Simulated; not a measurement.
# Strength of the Ge–C bond: CH7FGe2 → GeH3(CH2) + GeH2F

Species: CH7FGe2 `[F][GeH2][CH2][GeH3]`, singlet; GeH3(CH2), doublet; GeH2F `[F][GeH2]`, doublet. 

Shapes, held fixed at every level: PBE0-D4/def2-TZVP. Flexible molecules stand in one conformer, not always the lowest. Programs: an electronic-structure code. Electronic energies: no zero-point or thermal term.

```json
{"level": "HF/def2-TZVPP", "kind": "Hartree–Fock", "ΔE (kJ/mol)": "+245.1", "less CCSD(T)/def2-TZVPP": "-117.3"}
{"level": "r2SCAN-D4/def2-TZVPP", "kind": "meta-GGA", "ΔE (kJ/mol)": "+331.3", "less CCSD(T)/def2-TZVPP": "-31.1"}
{"level": "B3LYP-D4/def2-TZVPP", "kind": "global hybrid", "ΔE (kJ/mol)": "+336.0", "less CCSD(T)/def2-TZVPP": "-26.4"}
{"level": "wB97X-V/def2-TZVPP", "kind": "range-separated hybrid", "ΔE (kJ/mol)": "+362.1", "less CCSD(T)/def2-TZVPP": "-0.3"}
{"level": "B2PLYP/def2-TZVPP", "kind": "double hybrid", "ΔE (kJ/mol)": "+343.2", "less CCSD(T)/def2-TZVPP": "-19.2"}
{"level": "MP2/def2-TZVPP", "kind": "perturbation theory", "ΔE (kJ/mol)": "+380.4", "less CCSD(T)/def2-TZVPP": "+18.0"}
{"level": "CCSD(T)/def2-TZVPP", "kind": "coupled cluster or CI", "ΔE (kJ/mol)": "+362.4", "less CCSD(T)/def2-TZVPP": "0.0"}
```

The highest level, CCSD(T)/def2-TZVPP, gives ΔE = +362.4 kJ/mol; the levels span +245.1 to +380.4. The column of differences is taken from that level and isn't an error. Hartree–Fock misses the correlation of the pair that is broken and comes out low. No measured value is set beside it here. Open shells run unrestricted unless RO is named. Relativity is left out for Ge unless named. Correlated rows may include outer-core shells of Ge, which these sets cover unevenly.

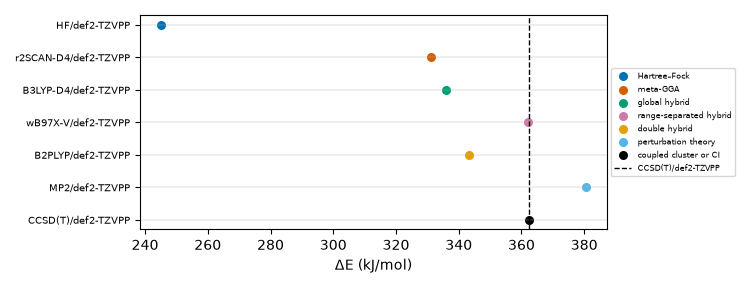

The values of the table, level by level.

Run times: 17 timed runs behind this (inputs of 4 to 11 atoms) needed 1.7 to 77 s of wall time each (median 7.5 s), on 2 threads of AMD EPYC 7R13 (where recorded), plus one NVIDIA H100 GPU for one of the runs. For example: B3LYP-D4/def2-TZVPP single point (3 runs, 4 to 11 atoms), 1.7 to 8.5 s each on 2 threads; PBE0-D4/def2-TZVP vibrational analysis (2 runs, 4 to 7 atoms), 15 to 63 s each on 2 threads. This isn't a like-for-like benchmark. Some hosts and some GPUs were shared, so the times are rough. The program was a development build.
